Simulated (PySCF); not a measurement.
## Frequency calculation, with input and output: AlF3

- system: AlF3 (Aluminum trifluoride)
- method: B3LYP/pcSseg-2 displacements along normal modes, gas phase (PySCF 2.14.0)

The input sets isotopic masses.

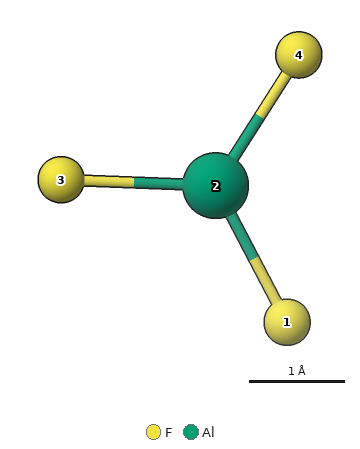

The input geometry (ball-and-stick view, seen on its broad side; atoms are numbered from 1 in the order of the input). Sticks mark near contacts.

**Input**
```
{"job": {"xc": "B3LYP", "basis": "pcSseg-2", "grid": 2, "temperatures": [300, 350], "kind": "vib", "mass_numbers": [19, 27, 19, 19]}, "charge": 0, "multiplicity": 1}
F     -0.857365    -1.376689    -0.019206
Al     0.010949     0.004718    -0.022836
F      1.641411    -0.054871    -0.002065
F     -0.754059     1.445933    -0.047309
```

The first line tells a small driver script what to run in PySCF; the rest is the geometry in Å.

Machine: 1 CPU thread, shared host.

Launch command:
```bash
OMP_NUM_THREADS=1 python <driver script> task.json out
```

**Output**
```
mode    cm-1    km/mol   phi_rrr   E(+)/cm-1  E(-)/cm-1
  1    246.09    35.99       8.1      44.70      44.11
  2    247.91    35.79      -3.0      44.61      44.85
  3    289.84   148.46      -1.5      52.34      52.46
  4    694.33     0.00    -108.0     121.17     128.95
  5    958.63   199.82     -47.8     171.07     174.52
  6    960.10   200.15     138.7     178.05     168.08
```

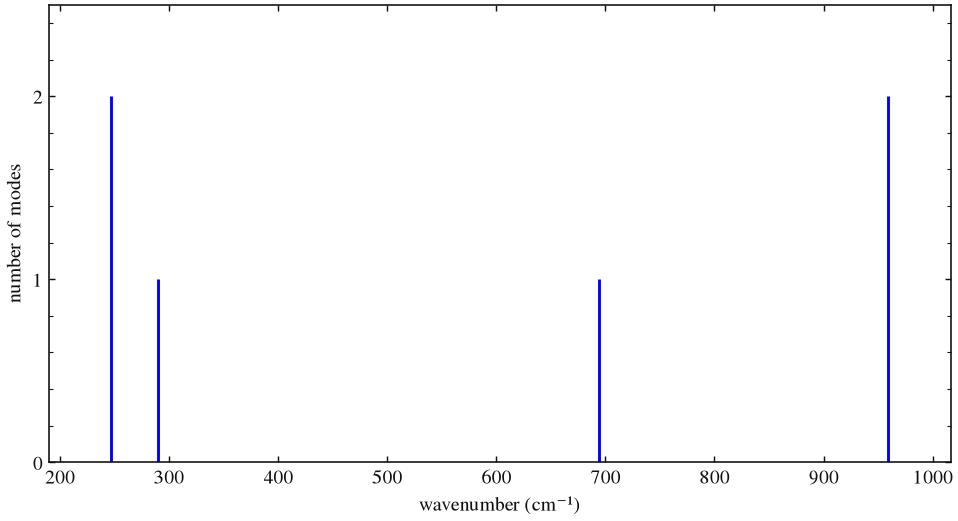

Harmonic vibrational wavenumbers from the force constants; neighbouring modes closer than 3 cm⁻¹ are counted in one stick. 6 modes from 246 to 960 cm⁻¹, none imaginary.

**Results in brief**

| quantity | value |
| --- | --- |
| outcome | converged |
| wavenumbers, lowest and highest | 246 and 960 cm⁻¹ |
| wall time | 2.2 min |
| peak memory | 0.63 GiB |

Hardware used: one thread of Intel Xeon Platinum 8259CL. The machine was shared with other jobs.
